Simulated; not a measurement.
# Run report: SiNH$_{5}$SCl$_{2}$, molecular dynamics (part 1 of 4)

SiNH$_{5}$SCl$_{2}$, computed with RKS PBE-D4/6-31G*.

It belongs to a series of runs on one base structure; here: dynamics from the highest image of the converged band. Figures and captions count atoms from 1; the log counts them from 0 in places.

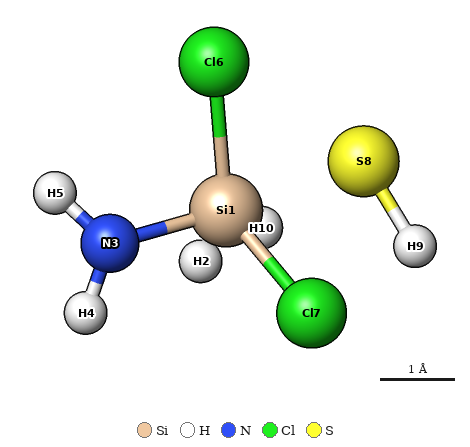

The starting structure (ball-and-stick view, seen at a tilt; atoms are numbered from 1 in the order of the input).

## Input
```yaml
crystal:
  periodic: [false, false, false]
  atoms:
    - { symbol: Si, position_ang: [-0.246402, 7.7e-05, -0.285515] }
    - { symbol: H, position_ang: [0.055799, -0.231751, 1.42586] }
    - { symbol: "N", position_ang: [1.460205, -0.077972, -0.602178] }
    - { symbol: H, position_ang: [2.003501, -0.835038, -0.182197] }
    - { symbol: H, position_ang: [1.985583, 0.796649, -0.639612] }
    - { symbol: Cl, position_ang: [-0.551029, 1.831014, -1.272997] }
    - { symbol: Cl, position_ang: [-0.855399, -1.854005, -1.01799] }
    - { symbol: S, position_ang: [-2.420449, 0.392837, 0.886833] }
    - { symbol: H, position_ang: [-2.768171, -0.918369, 0.987148] }
    - { symbol: H, position_ang: [-0.897436, 0.023761, 1.560446] }
basis:
  gaussian: { orbitals: "6-31G*" }
hamiltonian:
  xc: pbe
  dispersion: d4
md:
  timestep: 0.5
  n_steps: 200
  ensemble: nve
  temperature: 100.0
  initial_velocities: maxwell_boltzmann
  seed: 5717
```

Run on 2 threads of Arm Neoverse V1, 24 GiB of memory available, shared host.

Launched with:
```bash
dft run input.yaml --threads 2 --pin off --max-ram 3072MiB --backend cpu --events-out ev --progress --plain --runs-dir out
```

## The program's output
```
Engine: dft, aarch64-unknown-linux-gnu
Functional definition: PBE
  parameter kappa = 0.804
  parameter beta = 0.06672455060314922
  exchange = pbe_x(kappa = kappa, mu = beta*pi^2/3)
  correlation = pbe_c(beta = beta)
1278 factors; their error is unknown
mean field evaluation 1: about -45300.0216 eV, gradient 6.2e1 eV
mean field evaluation 2: about -45253.9742 eV, gradient 1.2e2 eV
mean field evaluation 4: about -45307.3472 eV, gradient 1.4e1 eV
mean field evaluation 8: about -45307.9906 eV, gradient 1.3e-1 eV
mean field evaluation 16: about -45307.9208 eV, gradient 1.7e-3 eV
mean field -45307.92076581 eV, -1665.0353773319 hartree, gradient 1.5e-5 eV, S^2 0.000000; 0 other end points of the search recorded, 0 dependent functions left out
the calculation of the forces begins
reference -45307.92080029 eV, -1665.0353785990 hartree; 38, 38 occupied and 63, 63 virtual orbitals, 1278 factors
md step     0: t =     0.00 fs  T =   100.0 K  F+E_penalty+E_count = -45308.26242093 eV  E_kin = 0.103408 eV  conserved = -45308.15901293 eV  (30 SCF iters)
these checks for a lower state are left out or cut short: starts, cluster_reference, orbital_swaps, neighbouring_geometries, increment
1278 factors; their error is unknown
mean field -45307.91699849 eV, -1665.0352388855 hartree, gradient 1.2e-5 eV, S^2 0.000000; 0 other end points of the search recorded, 0 dependent functions left out
the calculation of the forces begins
reference -45307.91703297 eV, -1665.0352401524 hartree; 38, 38 occupied and 63, 63 virtual orbitals, 1278 factors
md step     1: t =     0.50 fs  T =    96.8 K  F+E_penalty+E_count = -45308.25907037 eV  E_kin = 0.100148 eV  conserved = -45308.15892212 eV  (31 SCF iters)
[... from here on the SCF iterations and repeated set-up lines of each step are left out, up to the last step ...]
md step     2: t =     1.00 fs  T =    89.2 K  F+E_penalty+E_count = -45308.25098632 eV  E_kin = 0.092247 eV  conserved = -45308.15873979 eV  (31 SCF iters)
md step     3: t =     1.50 fs  T =    79.7 K  F+E_penalty+E_count = -45308.24095175 eV  E_kin = 0.082411 eV  conserved = -45308.15854092 eV  (31 SCF iters)
md step     4: t =     2.00 fs  T =    71.2 K  F+E_penalty+E_count = -45308.23205472 eV  E_kin = 0.073662 eV  conserved = -45308.15839277 eV  (32 SCF iters)
md step     5: t =     2.50 fs  T =    66.0 K  F+E_penalty+E_count = -45308.22661416 eV  E_kin = 0.068276 eV  conserved = -45308.15833818 eV  (31 SCF iters)
md step     6: t =     3.00 fs  T =    64.9 K  F+E_penalty+E_count = -45308.22549102 eV  E_kin = 0.067104 eV  conserved = -45308.15838734 eV  (31 SCF iters)
md step     7: t =     3.50 fs  T =    67.1 K  F+E_penalty+E_count = -45308.22792085 eV  E_kin = 0.069403 eV  conserved = -45308.15851829 eV  (31 SCF iters)
md step     8: t =     4.00 fs  T =    70.8 K  F+E_penalty+E_count = -45308.23186609 eV  E_kin = 0.073184 eV  conserved = -45308.15868235 eV  (31 SCF iters)
md step     9: t =     4.50 fs  T =    73.5 K  F+E_penalty+E_count = -45308.23479527 eV  E_kin = 0.075980 eV  conserved = -45308.15881496 eV  (31 SCF iters)
md step    10: t =     5.00 fs  T =    73.4 K  F+E_penalty+E_count = -45308.23471300 eV  E_kin = 0.075861 eV  conserved = -45308.15885165 eV  (31 SCF iters)
md step    11: t =     5.50 fs  T =    70.0 K  F+E_penalty+E_count = -45308.23116228 eV  E_kin = 0.072408 eV  conserved = -45308.15875463 eV  (32 SCF iters)
md step    12: t =     6.00 fs  T =    65.0 K  F+E_penalty+E_count = -45308.22577909 eV  E_kin = 0.067237 eV  conserved = -45308.15854175 eV  (31 SCF iters)
md step    13: t =     6.50 fs  T =    61.6 K  F+E_penalty+E_count = -45308.22195578 eV  E_kin = 0.063656 eV  conserved = -45308.15829984 eV  (31 SCF iters)
md step    14: t =     7.00 fs  T =    63.2 K  F+E_penalty+E_count = -45308.22347450 eV  E_kin = 0.065324 eV  conserved = -45308.15815055 eV  (31 SCF iters)
md step    15: t =     7.50 fs  T =    72.0 K  F+E_penalty+E_count = -45308.23266011 eV  E_kin = 0.074485 eV  conserved = -45308.15817545 eV  (30 SCF iters)
md step    16: t =     8.00 fs  T =    87.8 K  F+E_penalty+E_count = -45308.24916213 eV  E_kin = 0.090805 eV  conserved = -45308.15835728 eV  (30 SCF iters)
md step    17: t =     8.50 fs  T =   108.0 K  F+E_penalty+E_count = -45308.27022357 eV  E_kin = 0.111633 eV  conserved = -45308.15859099 eV  (30 SCF iters)
md step    18: t =     9.00 fs  T =   129.1 K  F+E_penalty+E_count = -45308.29226779 eV  E_kin = 0.133511 eV  conserved = -45308.15875723 eV  (30 SCF iters)
md step    19: t =     9.50 fs  T =   148.9 K  F+E_penalty+E_count = -45308.31273248 eV  E_kin = 0.153941 eV  conserved = -45308.15879149 eV  (30 SCF iters)
md step    20: t =    10.00 fs  T =   166.7 K  F+E_penalty+E_count = -45308.33109507 eV  E_kin = 0.172387 eV  conserved = -45308.15870843 eV  (30 SCF iters)
md step    21: t =    10.50 fs  T =   183.9 K  F+E_penalty+E_count = -45308.34871600 eV  E_kin = 0.190141 eV  conserved = -45308.15857535 eV  (30 SCF iters)
md step    22: t =    11.00 fs  T =   202.5 K  F+E_penalty+E_count = -45308.36782688 eV  E_kin = 0.209350 eV  conserved = -45308.15847641 eV  (30 SCF iters)
md step    23: t =    11.50 fs  T =   224.1 K  F+E_penalty+E_count = -45308.39023982 eV  E_kin = 0.231762 eV  conserved = -45308.15847747 eV  (30 SCF iters)
md step    24: t =    12.00 fs  T =   249.2 K  F+E_penalty+E_count = -45308.41631290 eV  E_kin = 0.257707 eV  conserved = -45308.15860627 eV  (30 SCF iters)
md step    25: t =    12.50 fs  T =   276.2 K  F+E_penalty+E_count = -45308.44450566 eV  E_kin = 0.285661 eV  conserved = -45308.15884450 eV  (29 SCF iters)
md step    26: t =    13.00 fs  T =   302.2 K  F+E_penalty+E_count = -45308.47165969 eV  E_kin = 0.312530 eV  conserved = -45308.15912959 eV  (30 SCF iters)
md step    27: t =    13.50 fs  T =   323.6 K  F+E_penalty+E_count = -45308.49396233 eV  E_kin = 0.334594 eV  conserved = -45308.15936848 eV  (30 SCF iters, 3 dispersion substeps)
md step    28: t =    14.00 fs  T =   337.4 K  F+E_penalty+E_count = -45308.50837574 eV  E_kin = 0.348915 eV  conserved = -45308.15946069 eV  (30 SCF iters, 3 dispersion substeps)
md step    29: t =    14.50 fs  T =   343.1 K  F+E_penalty+E_count = -45308.51415079 eV  E_kin = 0.354815 eV  conserved = -45308.15933549 eV  (29 SCF iters, 3 dispersion substeps)
md step    30: t =    15.00 fs  T =   343.2 K  F+E_penalty+E_count = -45308.51384968 eV  E_kin = 0.354855 eV  conserved = -45308.15899493 eV  (30 SCF iters, 3 dispersion substeps)
md step    31: t =    15.50 fs  T =   343.0 K  F+E_penalty+E_count = -45308.51324621 eV  E_kin = 0.354707 eV  conserved = -45308.15853899 eV  (30 SCF iters, 3 dispersion substeps)
md step    32: t =    16.00 fs  T =   349.7 K  F+E_penalty+E_count = -45308.51974822 eV  E_kin = 0.361605 eV  conserved = -45308.15814304 eV  (29 SCF iters, 3 dispersion substeps)
md step    33: t =    16.50 fs  T =   369.1 K  F+E_penalty+E_count = -45308.53970716 eV  E_kin = 0.381725 eV  conserved = -45308.15798229 eV  (29 SCF iters, 3 dispersion substeps)
md step    34: t =    17.00 fs  T =   403.9 K  F+E_penalty+E_count = -45308.57579421 eV  E_kin = 0.417662 eV  conserved = -45308.15813247 eV  (30 SCF iters, 3 dispersion substeps)
md step    35: t =    17.50 fs  T =   451.9 K  F+E_penalty+E_count = -45308.62587278 eV  E_kin = 0.467344 eV  conserved = -45308.15852842 eV  (30 SCF iters, 3 dispersion substeps)
md step    36: t =    18.00 fs  T =   507.7 K  F+E_penalty+E_count = -45308.68398419 eV  E_kin = 0.524977 eV  conserved = -45308.15900768 eV  (29 SCF iters, 3 dispersion substeps)
md step    37: t =    18.50 fs  T =   564.2 K  F+E_penalty+E_count = -45308.74279590 eV  E_kin = 0.583389 eV  conserved = -45308.15940665 eV  (30 SCF iters, 3 dispersion substeps)
md step    38: t =    19.00 fs  T =   615.5 K  F+E_penalty+E_count = -45308.79612703 eV  E_kin = 0.636499 eV  conserved = -45308.15962816 eV  (29 SCF iters, 3 dispersion substeps)
md step    39: t =    19.50 fs  T =   658.4 K  F+E_penalty+E_count = -45308.84047945 eV  E_kin = 0.680819 eV  conserved = -45308.15966054 eV  (29 SCF iters, 3 dispersion substeps)
md step    40: t =    20.00 fs  T =   692.1 K  F+E_penalty+E_count = -45308.87527180 eV  E_kin = 0.715720 eV  conserved = -45308.15955200 eV  (29 SCF iters, 3 dispersion substeps)
md step    41: t =    20.50 fs  T =   718.3 K  F+E_penalty+E_count = -45308.90211522 eV  E_kin = 0.742738 eV  conserved = -45308.15937717 eV  (29 SCF iters, 3 dispersion substeps)
md step    42: t =    21.00 fs  T =   739.3 K  F+E_penalty+E_count = -45308.92367596 eV  E_kin = 0.764475 eV  conserved = -45308.15920146 eV  (30 SCF iters, 3 dispersion substeps)
md step    43: t =    21.50 fs  T =   757.7 K  F+E_penalty+E_count = -45308.94263524 eV  E_kin = 0.783567 eV  conserved = -45308.15906807 eV  (29 SCF iters, 3 dispersion substeps)
md step    44: t =    22.00 fs  T =   775.6 K  F+E_penalty+E_count = -45308.96100995 eV  E_kin = 0.802017 eV  conserved = -45308.15899288 eV  (30 SCF iters, 3 dispersion substeps)
md step    45: t =    22.50 fs  T =   793.9 K  F+E_penalty+E_count = -45308.97989967 eV  E_kin = 0.820930 eV  conserved = -45308.15896981 eV  (30 SCF iters, 3 dispersion substeps)
md step    46: t =    23.00 fs  T =   812.9 K  F+E_penalty+E_count = -45308.99958403 eV  E_kin = 0.840605 eV  conserved = -45308.15897883 eV  (30 SCF iters, 3 dispersion substeps)
md step    47: t =    23.50 fs  T =   832.5 K  F+E_penalty+E_count = -45309.01986434 eV  E_kin = 0.860877 eV  conserved = -45308.15898708 eV  (29 SCF iters, 3 dispersion substeps)
md step    48: t =    24.00 fs  T =   852.5 K  F+E_penalty+E_count = -45309.04056541 eV  E_kin = 0.881602 eV  conserved = -45308.15896364 eV  (30 SCF iters, 3 dispersion substeps)
md step    49: t =    24.50 fs  T =   873.4 K  F+E_penalty+E_count = -45309.06200759 eV  E_kin = 0.903115 eV  conserved = -45308.15889306 eV  (30 SCF iters, 3 dispersion substeps)
md step    50: t =    25.00 fs  T =   895.9 K  F+E_penalty+E_count = -45309.08518892 eV  E_kin = 0.926392 eV  conserved = -45308.15879692 eV  (30 SCF iters, 3 dispersion substeps)
md step    51: t =    25.50 fs  T =   921.3 K  F+E_penalty+E_count = -45309.11141316 eV  E_kin = 0.952682 eV  conserved = -45308.15873129 eV  (30 SCF iters, 3 dispersion substeps)
md step    52: t =    26.00 fs  T =   950.3 K  F+E_penalty+E_count = -45309.14141845 eV  E_kin = 0.982667 eV  conserved = -45308.15875189 eV  (30 SCF iters, 3 dispersion substeps)
md step    53: t =    26.50 fs  T =   982.2 K  F+E_penalty+E_count = -45309.17453719 eV  E_kin = 1.015670 eV  conserved = -45308.15886679 eV  (31 SCF iters, 3 dispersion substeps)
md step    54: t =    27.00 fs  T =  1015.0 K  F+E_penalty+E_count = -45309.20861012 eV  E_kin = 1.049597 eV  conserved = -45308.15901357 eV  (30 SCF iters, 3 dispersion substeps)
md step    55: t =    27.50 fs  T =  1046.2 K  F+E_penalty+E_count = -45309.24093236 eV  E_kin = 1.081830 eV  conserved = -45308.15910221 eV  (30 SCF iters, 3 dispersion substeps)
md step    56: t =    28.00 fs  T =  1073.9 K  F+E_penalty+E_count = -45309.26963390 eV  E_kin = 1.110550 eV  conserved = -45308.15908376 eV  (30 SCF iters, 3 dispersion substeps)
md step    57: t =    28.50 fs  T =  1098.1 K  F+E_penalty+E_count = -45309.29447124 eV  E_kin = 1.135479 eV  conserved = -45308.15899225 eV  (30 SCF iters, 3 dispersion substeps)
md step    58: t =    29.00 fs  T =  1119.4 K  F+E_penalty+E_count = -45309.31642527 eV  E_kin = 1.157507 eV  conserved = -45308.15891845 eV  (30 SCF iters, 3 dispersion substeps)
md step    59: t =    29.50 fs  T =  1138.7 K  F+E_penalty+E_count = -45309.33644038 eV  E_kin = 1.177496 eV  conserved = -45308.15894466 eV  (30 SCF iters, 3 dispersion substeps)
md step    60: t =    30.00 fs  T =  1155.8 K  F+E_penalty+E_count = -45309.35422918 eV  E_kin = 1.195140 eV  conserved = -45308.15908966 eV  (29 SCF iters, 3 dispersion substeps)
md step    61: t =    30.50 fs  T =  1168.8 K  F+E_penalty+E_count = -45309.36796801 eV  E_kin = 1.208674 eV  conserved = -45308.15929450 eV  (29 SCF iters, 3 dispersion substeps)
md step    62: t =    31.00 fs  T =  1175.6 K  F+E_penalty+E_count = -45309.37511074 eV  E_kin = 1.215656 eV  conserved = -45308.15945523 eV  (29 SCF iters, 3 dispersion substeps)
md step    63: t =    31.50 fs  T =  1174.4 K  F+E_penalty+E_count = -45309.37386415 eV  E_kin = 1.214387 eV  conserved = -45308.15947730 eV  (30 SCF iters, 3 dispersion substeps)
md step    64: t =    32.00 fs  T =  1165.5 K  F+E_penalty+E_count = -45309.36452514 eV  E_kin = 1.205201 eV  conserved = -45308.15932405 eV  (30 SCF iters, 3 dispersion substeps)
md step    65: t =    32.50 fs  T =  1151.7 K  F+E_penalty+E_count = -45309.34998708 eV  E_kin = 1.190952 eV  conserved = -45308.15903475 eV  (29 SCF iters, 3 dispersion substeps)
md step    66: t =    33.00 fs  T =  1137.7 K  F+E_penalty+E_count = -45309.33515630 eV  E_kin = 1.176457 eV  conserved = -45308.15869920 eV  (30 SCF iters, 3 dispersion substeps)
md step    67: t =    33.50 fs  T =  1128.7 K  F+E_penalty+E_count = -45309.32557476 eV  E_kin = 1.167154 eV  conserved = -45308.15842059 eV  (30 SCF iters, 3 dispersion substeps)
md step    68: t =    34.00 fs  T =  1129.1 K  F+E_penalty+E_count = -45309.32586499 eV  E_kin = 1.167596 eV  conserved = -45308.15826929 eV  (30 SCF iters, 3 dispersion substeps)
md step    69: t =    34.50 fs  T =  1141.5 K  F+E_penalty+E_count = -45309.33863339 eV  E_kin = 1.180366 eV  conserved = -45308.15826729 eV  (29 SCF iters, 3 dispersion substeps)
md step    70: t =    35.00 fs  T =  1165.9 K  F+E_penalty+E_count = -45309.36405708 eV  E_kin = 1.205652 eV  conserved = -45308.15840558 eV  (30 SCF iters, 3 dispersion substeps)
md step    71: t =    35.50 fs  T =  1200.4 K  F+E_penalty+E_count = -45309.39995957 eV  E_kin = 1.241298 eV  conserved = -45308.15866170 eV  (30 SCF iters, 3 dispersion substeps)
md step    72: t =    36.00 fs  T =  1240.9 K  F+E_penalty+E_count = -45309.44216332 eV  E_kin = 1.283171 eV  conserved = -45308.15899240 eV  (30 SCF iters, 3 dispersion substeps)
md step    73: t =    36.50 fs  T =  1282.2 K  F+E_penalty+E_count = -45309.48520286 eV  E_kin = 1.325880 eV  conserved = -45308.15932322 eV  (30 SCF iters, 3 dispersion substeps)
md step    74: t =    37.00 fs  T =  1319.0 K  F+E_penalty+E_count = -45309.52353114 eV  E_kin = 1.363967 eV  conserved = -45308.15956434 eV  (30 SCF iters, 3 dispersion substeps)
md step    75: t =    37.50 fs  T =  1347.4 K  F+E_penalty+E_count = -45309.55296343 eV  E_kin = 1.393313 eV  conserved = -45308.15965002 eV  (30 SCF iters, 3 dispersion substeps)
md step    76: t =    38.00 fs  T =  1365.6 K  F+E_penalty+E_count = -45309.57172842 eV  E_kin = 1.412154 eV  conserved = -45308.15957454 eV  (31 SCF iters, 3 dispersion substeps)
md step    77: t =    38.50 fs  T =  1374.4 K  F+E_penalty+E_count = -45309.58061043 eV  E_kin = 1.421224 eV  conserved = -45308.15938686 eV  (30 SCF iters, 3 dispersion substeps)
md step    78: t =    39.00 fs  T =  1376.2 K  F+E_penalty+E_count = -45309.58224233 eV  E_kin = 1.423089 eV  conserved = -45308.15915319 eV  (30 SCF iters, 3 dispersion substeps)
md step    79: t =    39.50 fs  T =  1374.3 K  F+E_penalty+E_count = -45309.58008563 eV  E_kin = 1.421165 eV  conserved = -45308.15892045 eV  (30 SCF iters, 3 dispersion substeps)
md step    80: t =    40.00 fs  T =  1372.2 K  F+E_penalty+E_count = -45309.57766175 eV  E_kin = 1.418957 eV  conserved = -45308.15870432 eV  (30 SCF iters, 3 dispersion substeps)
md step    81: t =    40.50 fs  T =  1372.9 K  F+E_penalty+E_count = -45309.57823467 eV  E_kin = 1.419728 eV  conserved = -45308.15850626 eV  (30 SCF iters, 3 dispersion substeps)
md step    82: t =    41.00 fs  T =  1379.4 K  F+E_penalty+E_count = -45309.58471469 eV  E_kin = 1.426370 eV  conserved = -45308.15834459 eV  (30 SCF iters, 3 dispersion substeps)
md step    83: t =    41.50 fs  T =  1393.6 K  F+E_penalty+E_count = -45309.59938001 eV  E_kin = 1.441118 eV  conserved = -45308.15826231 eV  (31 SCF iters, 3 dispersion substeps)
md step    84: t =    42.00 fs  T =  1416.7 K  F+E_penalty+E_count = -45309.62327542 eV  E_kin = 1.464968 eV  conserved = -45308.15830722 eV  (30 SCF iters, 3 dispersion substeps)
md step    85: t =    42.50 fs  T =  1447.7 K  F+E_penalty+E_count = -45309.65557203 eV  E_kin = 1.497079 eV  conserved = -45308.15849276 eV  (29 SCF iters, 3 dispersion substeps)
md step    86: t =    43.00 fs  T =  1484.1 K  F+E_penalty+E_count = -45309.69341721 eV  E_kin = 1.534639 eV  conserved = -45308.15877774 eV  (29 SCF iters, 3 dispersion substeps)
md step    87: t =    43.50 fs  T =  1521.6 K  F+E_penalty+E_count = -45309.73256135 eV  E_kin = 1.573476 eV  conserved = -45308.15908501 eV  (29 SCF iters, 3 dispersion substeps)
md step    88: t =    44.00 fs  T =  1556.1 K  F+E_penalty+E_count = -45309.76848953 eV  E_kin = 1.609144 eV  conserved = -45308.15934561 eV  (28 SCF iters, 3 dispersion substeps)
md step    89: t =    44.50 fs  T =  1583.9 K  F+E_penalty+E_count = -45309.79740352 eV  E_kin = 1.637865 eV  conserved = -45308.15953869 eV  (30 SCF iters, 3 dispersion substeps)
md step    90: t =    45.00 fs  T =  1602.3 K  F+E_penalty+E_count = -45309.81655406 eV  E_kin = 1.656879 eV  conserved = -45308.15967551 eV  (30 SCF iters, 3 dispersion substeps)
md step    91: t =    45.50 fs  T =  1609.5 K  F+E_penalty+E_count = -45309.82411296 eV  E_kin = 1.664358 eV  conserved = -45308.15975510 eV  (30 SCF iters, 3 dispersion substeps)
md step    92: t =    46.00 fs  T =  1604.8 K  F+E_penalty+E_count = -45309.81924534 eV  E_kin = 1.659517 eV  conserved = -45308.15972878 eV  (29 SCF iters, 3 dispersion substeps)
md step    93: t =    46.50 fs  T =  1589.1 K  F+E_penalty+E_count = -45309.80283320 eV  E_kin = 1.643308 eV  conserved = -45308.15952538 eV  (29 SCF iters, 3 dispersion substeps)
md step    94: t =    47.00 fs  T =  1566.0 K  F+E_penalty+E_count = -45309.77846630 eV  E_kin = 1.619344 eV  conserved = -45308.15912248 eV  (29 SCF iters, 3 dispersion substeps)
md step    95: t =    47.50 fs  T =  1541.6 K  F+E_penalty+E_count = -45309.75269866 eV  E_kin = 1.594101 eV  conserved = -45308.15859777 eV  (29 SCF iters, 3 dispersion substeps)
md step    96: t =    48.00 fs  T =  1523.8 K  F+E_penalty+E_count = -45309.73382800 eV  E_kin = 1.575714 eV  conserved = -45308.15811442 eV  (29 SCF iters, 3 dispersion substeps)
md step    97: t =    48.50 fs  T =  1519.8 K  F+E_penalty+E_count = -45309.72941541 eV  E_kin = 1.571570 eV  conserved = -45308.15784565 eV  (29 SCF iters, 3 dispersion substeps)
md step    98: t =    49.00 fs  T =  1533.5 K  F+E_penalty+E_count = -45309.74366678 eV  E_kin = 1.585780 eV  conserved = -45308.15788694 eV  (29 SCF iters, 3 dispersion substeps)
md step    99: t =    49.50 fs  T =  1564.4 K  F+E_penalty+E_count = -45309.77596863 eV  E_kin = 1.617753 eV  conserved = -45308.15821548 eV  (29 SCF iters, 3 dispersion substeps)
md step   100: t =    50.00 fs  T =  1607.7 K  F+E_penalty+E_count = -45309.82119414 eV  E_kin = 1.662478 eV  conserved = -45308.15871627 eV  (28 SCF iters, 3 dispersion substeps)
md step   101: t =    50.50 fs  T =  1655.7 K  F+E_penalty+E_count = -45309.87142310 eV  E_kin = 1.712177 eV  conserved = -45308.15924607 eV  (29 SCF iters, 3 dispersion substeps)
md step   102: t =    51.00 fs  T =  1700.5 K  F+E_penalty+E_count = -45309.91815230 eV  E_kin = 1.758467 eV  conserved = -45308.15968512 eV  (30 SCF iters, 3 dispersion substeps)
```
